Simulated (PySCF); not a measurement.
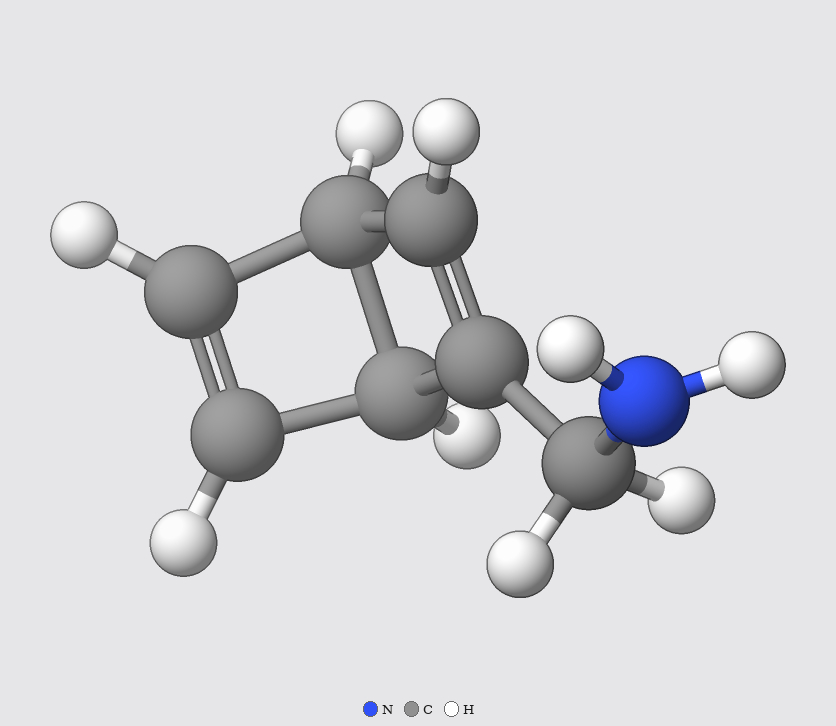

The species has charge +1 and is a spin doublet. Computed geometry: GFN2-xTB optimisation. No frequency run is at hand to confirm it as a minimum. Level of theory: UKS B3LYP, pcH-1 on C H N, non-relativistic (PySCF 2.14.0).

Q: What is the ⟨S²⟩ of the determinant?

A: 0.754.

Q: What is the isotropic g value?

A: 2.00363.

Time and hardware: the PySCF run behind this (17 atoms in its input) took 3.6 min of wall time on one thread of Intel Xeon at 2.5 GHz, with a peak memory of 1 GiB. The host was shared, so the time is rough.
